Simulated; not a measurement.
# Mg/GaN/Mg: the effect of an inserted layer, part 3 of 6

Aim: how does a layer inserted at one face change the conductance of Mg/GaN/Mg? Both electrodes are Mg hcp(0001); the barrier is GaN wurtzite(0001) (whole bilayers). In the first transport cell, after relaxation, the nearest pair of electrode and barrier is Mg–N at 2.45 Å, at a slant, at the lower face and Mg–Ga at 2.99 Å, at a slant, at the upper one. Added layers are forced onto the same net, whatever their own spacing. All share a net of side 3.22 Å, which strains the lower electrode by +0.9 % and the barrier by +0.0 %, against typed lattice constants near PBE's. The first steps treat the bulk electrodes alone.

PBE DFT, plane waves, PAW files (the session's first sound run).

So far. Step 3 (Relaxation, 16 atoms): The largest force component on a free atom ends at 0.0100 eV/Å. At one or more of this run's solves the program warned of density in the dipole ramp over its bound, where dipole, forces and levels can be off.

**4. Transmission over a wide range of energy, inserted clean, atomic planes in the barrier 8**

This step: PBE DFT, plane waves, PAW files; ballistic transmission by layer matching between semi-infinite leads.

System of this step: Mg/GaN/Mg. The cell holds 30 atoms: 22 Mg, 4 N and 4 Ga. Cell: a = 3.220 Å, b = 3.220 Å, c = 78.140 Å, α = 90.0°, β = 90.0°, γ = 120.0°. Regions: left electrode, 11 atoms (11 Mg); barrier, 8 atoms (4 N and 4 Ga); right electrode, 11 atoms (11 Mg). Vacuum lies along c.

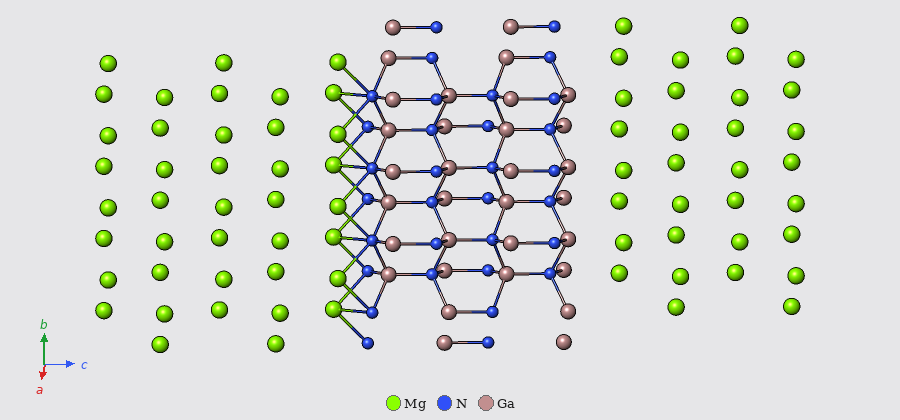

The cell of this step (magnesium green, nitrogen blue, gallium pink). Drawn is a stretch of 31 Å of the 64 Å that the atoms span along c, seen along the normal of the bc plane, with neighbouring cells across it. Bonds to atoms that aren't drawn are left out.

The relaxed core is set between ideal electrode layers (this cell holds 8 atomic planes between the electrodes; where that differs from the relaxed slab, whole periods were copied in or cut out without a new relaxation), which the solver continues as semi-infinite leads. A wide energy window on a coarse mesh (12×12) shows where the Fermi level lies against the barrier's bands; the projected density of states shows how far the metals' states reach in.

File input.yaml:

```yaml
crystal:
  lattice:
    - [3.22, 0.0, 0.0]
    - [-1.61, 2.7886018002, 0.0]
    - [0.0, 0.0, 78.139562572]
  atoms:
    - { symbol: Mg, position: [0.0, 0.0, 0.0895833016] }
    - { symbol: Mg, position: [0.33333333, 0.66666667, 0.122545054] }
    - { symbol: Mg, position: [0.0, 0.0, 0.1555068065] }
    - { symbol: Mg, position: [0.33333333, 0.66666667, 0.188468559] }
    - { symbol: Mg, position: [0.0, 0.0, 0.2214303114] }
    - { symbol: Mg, position: [0.33333333, 0.66666667, 0.2543920639] }
    - { symbol: Mg, position: [0.0, 0.0, 0.2873538163] }
    - { symbol: Mg, position: [0.33333333, 0.66666667, 0.3203155688] }
    - { symbol: Mg, position: [0.0, 0.0, 0.3532773213] }
    - { symbol: Mg, position: [0.33333333, 0.66666667, 0.3862390737] }
    - { symbol: Mg, position: [0.0, 0.0, 0.4183913122] }
    - { symbol: "N", position: [0.33333333, 0.66666667, 0.4387499197] }
    - { symbol: Ga, position: [0.66666667, 0.33333333, 0.4489064651] }
    - { symbol: "N", position: [0.66666667, 0.33333333, 0.4737543207] }
    - { symbol: Ga, position: [0.33333333, 0.66666667, 0.4824899557] }
    - { symbol: "N", position: [0.33333333, 0.66666667, 0.5073718352] }
    - { symbol: Ga, position: [0.66666667, 0.33333333, 0.516133048] }
    - { symbol: "N", position: [0.66666667, 0.33333333, 0.5410613665] }
    - { symbol: Ga, position: [0.33333333, 0.66666667, 0.5505300572] }
    - { symbol: Mg, position: [0.66666667, 0.33333333, 0.5805105368] }
    - { symbol: Mg, position: [0.0, 0.0, 0.6137609263] }
    - { symbol: Mg, position: [0.66666667, 0.33333333, 0.6467226787] }
    - { symbol: Mg, position: [0.0, 0.0, 0.6796844312] }
    - { symbol: Mg, position: [0.66666667, 0.33333333, 0.7126461837] }
    - { symbol: Mg, position: [0.0, 0.0, 0.7456079361] }
    - { symbol: Mg, position: [0.66666667, 0.33333333, 0.7785696886] }
    - { symbol: Mg, position: [0.0, 0.0, 0.811531441] }
    - { symbol: Mg, position: [0.66666667, 0.33333333, 0.8444931935] }
    - { symbol: Mg, position: [0.0, 0.0, 0.877454946] }
    - { symbol: Mg, position: [0.66666667, 0.33333333, 0.9104166984] }
kpoints:
  mp_grid: { grid: [12, 12, 1] }
scf:
  occupations: { method: fermi_dirac, width: 0.1 }
  max_iter: 150
hamiltonian:
  xc: pbe
output:
  transmission:
    kmesh: [12, 12]
    e_range: [-4, 2]
    de: 0.1
    leads: [[4, 6], [24, 26]]
  dos: { projected: true, e_range: [-6, 5], de: 0.05 }
  write_potential: true
  write_density: true
  volumetric_format: npy
```

Command:

```console
$ dft run input.yaml --threads 4 --pin off --max-ram 10240MiB --backend cpu --events-out ev --progress --plain --runs-dir out
```

Numbers of over 12 decimals in the logs are rounded to 6 here.

What it wrote:

```text
[...]
Crystal: 30 atoms, lattice volume = 701.638 Å³
Basis set: ecut = 420 eV, 13941 PW (Γ)
Bands: 176, of which v1, the nominal top of the filled ones, is band 146 counted from 1 (145 counted from 0)
Symmetry: 6 space group operations
[...]
k-points: 19 of 144 (time reversal used)
[...]
SCF iter   1: F=—  HF=-58994.265567 eV  |F-HF|=—  |Δ(HF+E_count)|=         —  Δρ=3.06e-3  dr2=2.71e1  ethr=1.77e-3  ⟨swp⟩=8.3  Hψ=13520  notcnv=0  defer=109
[...]
SCF iter  10: F=-58994.125476 eV  HF=-58994.125476 eV  |F-HF|=1.77e-8  |Δ(HF+E_count)|=  1.02e-10  Δρ=1.11e-6  dr2=2.28e-8  ethr=3.42e-11  ⟨swp⟩=14.0  Hψ=10458  notcnv=0
SCF 1 converged in 10 iterations: F = -58994.125476 eV  dr2 = 2.28e-8
[...]
transmission: 130 of 1292 steps passed
transmission: 262 of 1292 steps passed
[...]
transmission: 1292 of 1292 steps passed
WARN: The output density's exchange-correlation potential varies sharply where the density is thin. Do not read a vacuum level from v_tot or v_xc, or from such a field of the output density. On a cell that repeats whose density bears no net charge and no dipole along the vacuum's axis use v_es (v_loc + v_h of the components); under efield.dipole_correction with no amplitude use v_es + v_field, which holds any externa [...]
SCF converged after 10 iterations
Free energy (F): -58994.125476 eV
[...]
Internal energy: -58993.782040 eV  (E = F + TS)
E sigma→0 (E₀):  -58993.953758 eV
Entropy (-TS):   -0.343436 eV (-11.448 meV/atom)
Fermi energy:    5.053361 eV
[...]
--- Band table (eV; the first three rows and the last of 19) ---
  k-point 0: bands = [... 142 lower, 3.1448, 3.2980, 3.2980, 3.5005, 3.6706, 4.3394, 4.6894, 5.0244, ... 26 higher]
  k-point 1: bands = [... 142 lower, 2.9513, 3.2211, 3.2901, 3.6482, 3.8073, 4.5896, 4.8352, 5.2848, ... 26 higher]
  k-point 2: bands = [... 142 lower, 3.0144, 3.2217, 3.5884, 4.0192, 4.1465, 5.0197, 5.2100, 5.8287, ... 26 higher]
  k-point 18: bands = [... 142 lower, 4.8408, 4.9140, 4.9347, 4.9815, 5.0252, 5.0390, 5.1345, 5.1395, ... 26 higher]
--- Transmission ---
  basis      : 85 plane waves across, 68 finite elements along
  points     : 19, standing for a mesh of 12 x 12
  energies   : 61 from -4.000000 to 2.000000 eV about the Fermi level, 0.100000 eV apart; the leads are filled to 0.000000 eV, and channels, transmission and decay are at 0.000000 eV
  crystal 0  : Mg2, at the sites [4, 6], period 5.1512 Å, over 25.76 Å; its Hamiltonian steps by up to 25.6 meV: too much for a lead, lay more layers or, if its atoms are ordered, name the step of that order
    offset         : up to 0.0000 Å between an atom of the period and one for which it stands
    channels       : 8.819444e-1 a spin
    conductance    : none, the energies end too early or step too widely for 300 K: set another output.transmission.e_range or a lower de, or, where they end at an eighth of basis.ecutwfc, a higher one
    slowest decay  : 0.0173 /Å at (0.2500, 0.0000)
[...]
channels       : 8.819444e-1 a spin
[...]
slowest decay  : 0.0167 /Å at (0.2500, 0.0000)
  junction   : crystal 0 to crystal 1, 19.29 to 55.10 Å
    transmission   : 1.916849e-2 a spin
[...]
```

The job ended after 3.4 min (4 threads of Arm Neoverse V1, shared host; peak memory 4.1 GiB).

In the SCF lines HF is the Harris–Foulkes energy and dr2 the Hartree energy of the density residual, in eV; the loop may stop once dr2 is under the threshold and the program's other checks hold. Hψ counts applications of the Hamiltonian.

Numbers from this step:

- free energy: -58994.1255 eV
- Fermi energy: 5.053 eV
- level to which the leads are filled: 0 eV from the Fermi level
- transmission at the Fermi level (a spin, zone mean): 0.01917
- channels of the lower lead: 0.8819
- channels of the upper lead: 0.8819
- potential step in the lower lead: 25.6 meV
- potential step in the upper lead: 2.1 meV

One spin. Transmission, zone mean against energy, zero at the Fermi level:

```
energy (eV)  transmission, zone mean
    -4.0000                    0.398
    -3.8000                    0.356
    -3.5000                    0.314
    -3.3000                    0.248
    -3.2000                    0.280
    -3.0000                    0.171
    -2.8000                    0.141
    -2.5000                   0.0364
    -2.3000                   0.0195
    -2.0000                   0.0126
    -1.8000                   0.0119
    -1.5000                  0.00730
    -1.3000                  0.00342
    -1.0000                  0.00422
    -0.8000                  0.00803
    -0.5000                   0.0118
    -0.3000                   0.0144
     0.0000                   0.0192
     0.2000                   0.0226
     0.5000                   0.0255
     0.7000                   0.0277
     1.0000                   0.0355
     1.2000                   0.0463
     1.5000                   0.0722
     1.7000                    0.108
     2.0000                    0.132
```

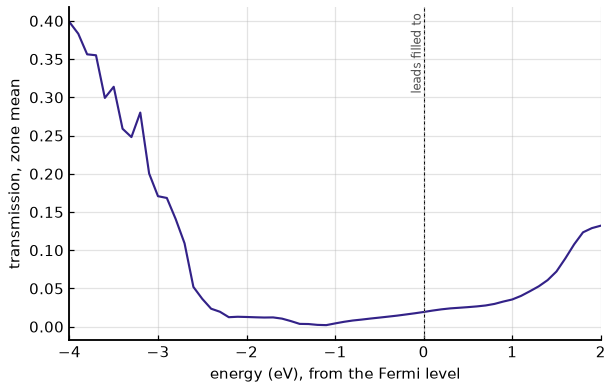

Transmission, zone mean against energy.

One spin. Open channels, zone mean against energy, zero at the Fermi level:

```
energy (eV)  lower lead  upper lead
     -4.000       0.590       0.590
     -3.500       0.632       0.632
     -3.000       0.757       0.757
     -2.500       0.840       0.840
     -2.000       0.965       0.965
     -1.500        1.04        1.04
     -1.000       0.965       0.965
     -0.500       0.924       0.924
      0.000       0.882       0.882
      0.500        1.23        1.23
      1.000        1.31        1.31
      1.500        1.26        1.26
      2.000        1.34        1.34
```

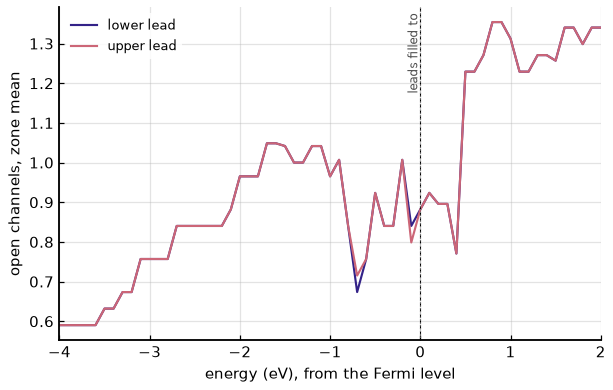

Open channels, zone mean, plotted against energy.

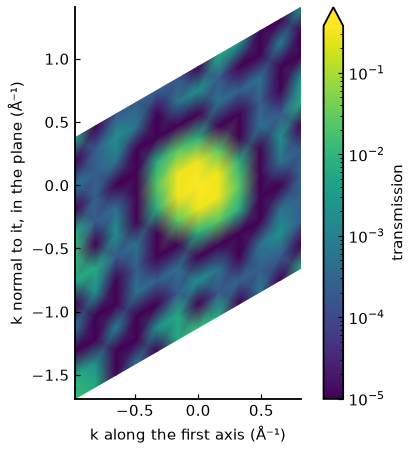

Transmission over k1 and k2. At 0.0000 eV from the Fermi level; zeros and values more than six decades under the largest are shown at that floor.

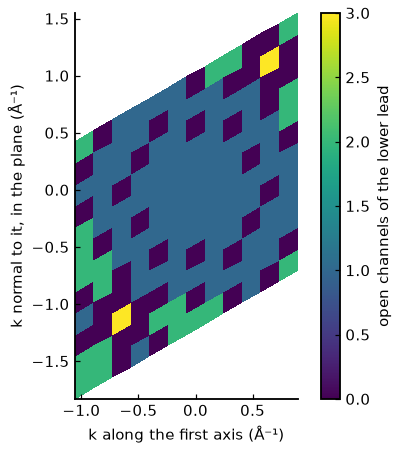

Open channels of the lower lead over k1 and k2. At 0.0000 eV from the Fermi level.

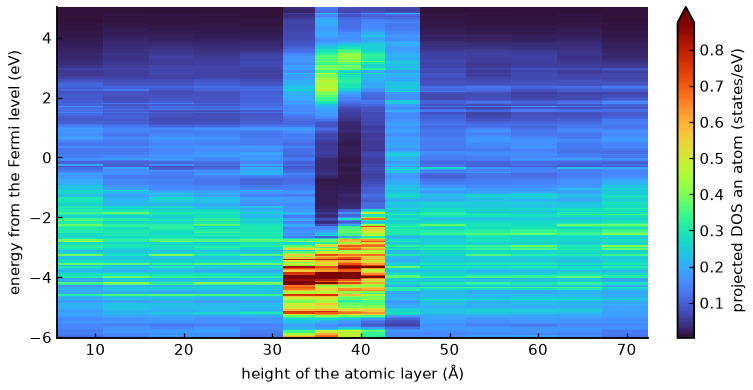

Projected DOS an atom over height of the atomic layer and energy from the Fermi level. Layers: Mg Mg Mg Mg Mg Mg Mg Mg Mg Mg Mg N Ga N Ga N Ga N Ga Mg Mg Mg Mg Mg Mg Mg Mg Mg Mg Mg; projections on atoms miss part of the total, and the computed bands can run out at the top of the range; a column is the mean of 2 neighbouring layers, the last of those left over.

At the Fermi level the transmission is 0.019, as a zone mean for one spin on this coarse mesh. At the Fermi level the layers of this cell's barrier hold from 0.0094 to 0.23 states an eV and atom. In the worse lead the potential repeats within 25.6 meV, which the program flags as too much for a lead, so G carries that doubt.

**5. Conductance, inserted clean, atomic planes in the barrier 8**

The conductance needs T(E) within ten thermal energies of the Fermi level, on steps under 1.5 kT, and a finer mesh (30×30), since the current can rest on few wavevectors.

Changes to input.yaml since step 4:

```diff
@@ -45,9 +45,5 @@
   transmission:
-    kmesh: [12, 12]
-    e_range: [-4, 2]
-    de: 0.1
+    kmesh: [30, 30]
+    e_range: [-0.26, 0.27]
+    de: 0.0375
     leads: [[4, 6], [24, 26]]
-  dos: { projected: true, e_range: [-6, 5], de: 0.05 }
-  write_potential: true
-  write_density: true
-  volumetric_format: npy
```

What it wrote:

```text
[...]
Crystal: 30 atoms, lattice volume = 701.638 Å³
Basis set: ecut = 420 eV, 13941 PW (Γ)
Bands: 176, of which v1, the nominal top of the filled ones, is band 146 counted from 1 (145 counted from 0)
Symmetry: 6 space group operations
[...]
k-points: 19 of 144 (time reversal used)
[...]
SCF iter   1: F=—  HF=-58994.265567 eV  |F-HF|=—  |Δ(HF+E_count)|=         —  Δρ=3.06e-3  dr2=2.71e1  ethr=1.77e-3  ⟨swp⟩=8.3  Hψ=13520  notcnv=0  defer=109
[...]
SCF iter  10: F=-58994.125476 eV  HF=-58994.125476 eV  |F-HF|=1.77e-8  |Δ(HF+E_count)|=  1.02e-10  Δρ=1.11e-6  dr2=2.28e-8  ethr=3.42e-11  ⟨swp⟩=14.0  Hψ=10458  notcnv=0
SCF 1 converged in 10 iterations: F = -58994.125476 eV  dr2 = 2.28e-8
[...]
transmission: 563 of 5551 steps passed
transmission: 1112 of 5551 steps passed
[...]
transmission: 5551 of 5551 steps passed
SCF converged after 10 iterations
Free energy (F): -58994.125476 eV
[...]
Internal energy: -58993.782040 eV  (E = F + TS)
E sigma→0 (E₀):  -58993.953758 eV
Entropy (-TS):   -0.343436 eV (-11.448 meV/atom)
Fermi energy:    5.053361 eV
[...]
--- Band table (eV; the first three rows and the last of 19) ---
  k-point 0: bands = [... 142 lower, 3.1448, 3.2980, 3.2980, 3.5005, 3.6706, 4.3394, 4.6894, 5.0244, ... 26 higher]
  k-point 1: bands = [... 142 lower, 2.9513, 3.2211, 3.2901, 3.6482, 3.8073, 4.5896, 4.8352, 5.2848, ... 26 higher]
  k-point 2: bands = [... 142 lower, 3.0144, 3.2217, 3.5884, 4.0192, 4.1465, 5.0197, 5.2100, 5.8287, ... 26 higher]
  k-point 18: bands = [... 142 lower, 4.8408, 4.9140, 4.9347, 4.9815, 5.0252, 5.0390, 5.1345, 5.1395, ... 26 higher]
--- Transmission ---
  basis      : 85 plane waves across, 61 finite elements along
  points     : 91, standing for a mesh of 30 x 30
  filling    : by the input's occupations and mesh, since the crystals that have channels conduct as metals do. If one of these is a semiconductor, that mesh has misplaced its level
[...]
filled         : 34.0 meV under the level at which it is neutral
    channels       : 9.011111e-1 a spin
    conductance    : 7.6630e14 S/m² at 300 K; may be off by some 0.0 % by where its bands' edges are placed, 8.0 % from the k-mesh, 0.8 % from the distance to neutral
    slowest decay  : 0.0124 /Å at (0.2333, 0.1000)
[...]
filled         : 31.5 meV under the level at which it is neutral
    channels       : 9.011111e-1 a spin
[...]
slowest decay  : 0.0128 /Å at (0.2333, 0.1000)
  junction   : crystal 0 to crystal 1, 19.29 to 55.10 Å
    transmission   : 1.916364e-2 a spin
    conductance    : 1.6500e13 S/m² at 300 K (1.6724e13 on every other point, 1.6502e13 on every other energy)
    error estimate : 0.0 % from the energy spacing and 0.5 % from band edges of the leads and from resonances (wavevectors taken as independent; lower de), 7.5 % from the k-mesh, 2.8 % from the steps of its leads' Hamiltonians or their offsets (lay more layers), 2.3 % from the distance to neutral
    resistance     : 5.9301e-2 Ω µm² beyond half of each lead's own
```

The job ended after 5 min (4 threads; peak memory 3.4 GiB; 16 min of CPU time).

This step gave:

```
transmission at the Fermi level (a spin, zone mean) : 0.01916
channels of the lower lead                          : 0.9011
channels of the upper lead                          : 0.9011
ballistic conductance of the lower lead             : 7.66e14 S/m²
ballistic conductance of the upper lead             : 7.67e14 S/m²
junction conductance                                : 1.65e13 S/m²
error estimates by source, in the log's order       : 0, 0.5, 7.5, 2.8, 2.3 %
resistance-area product beyond the leads            : 0.05930 Ω um²
```

One spin. Table of transmission, zone mean by energy, zero at the Fermi level:

```
energy (eV)  transmission, zone mean
     -0.260                   0.0155
     -0.223                   0.0161
     -0.185                   0.0166
     -0.147                   0.0171
     -0.110                   0.0176
     -0.072                   0.0182
     -0.035                   0.0187
      0.003                   0.0192
      0.040                   0.0196
      0.077                   0.0201
      0.115                   0.0206
      0.152                   0.0211
      0.190                   0.0216
      0.228                   0.0221
      0.265                   0.0225
```

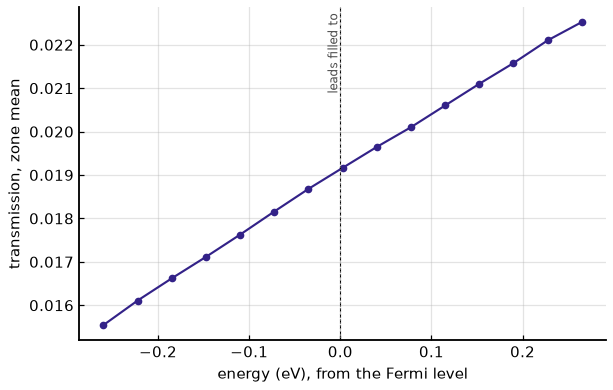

Transmission, zone mean, plotted against energy.

One spin. Open channels, zone mean against energy, zero at the Fermi level:

```
energy (eV)  lower lead  upper lead
     -0.260       0.854       0.854
     -0.223       0.868       0.868
     -0.185       0.888       0.888
     -0.147       0.848       0.821
     -0.110       0.848       0.854
     -0.072       0.828       0.828
     -0.035       0.881       0.881
      0.003       0.901       0.901
      0.040       0.888       0.888
      0.077       0.901       0.888
      0.115       0.914       0.941
      0.152       0.968       0.968
      0.190        1.02        1.02
      0.228       0.983       0.983
      0.265       0.943       0.943
```

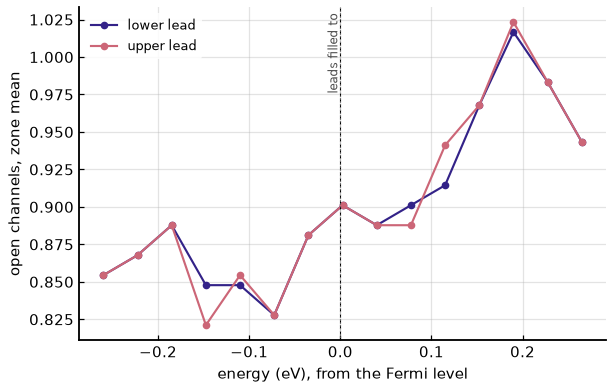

Open channels, zone mean against energy.

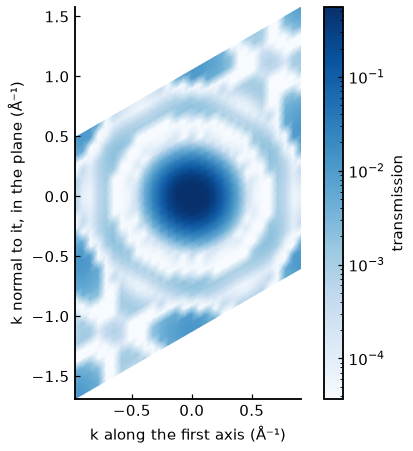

Transmission over k1 and k2. At 0.0025 eV from the Fermi level; zeros and values more than six decades under the largest are shown at that floor.

G = 1.6e13 S/m² (1/G = 0.0606 Ω µm²). The largest error estimate is 7.5 %, from the mesh across the current. In the worse lead the potential repeats within 25.6 meV, which the program flags as too much for a lead, so G carries that doubt. By hand, Landauer's formula with T at one energy: G = (e²/h) ΣT / A = 3.874e-5 S × 0.0383 / 8.979 Å² = 1.7e13 S/m², with T summed over both spins. The printed value averages T over the Fermi window and is 1.00 times this.

[end of part 3 of 6]

[Logs are printed without paths, hosts, clocks, repeated set-up lines and the standing remarks that a program may print on its own settings, such as how far it seeks lower states.]

[Hosts, paths, dates, database ids (printed as entryN), source tags and the programs' standing remarks are cut or masked in the printed files.]
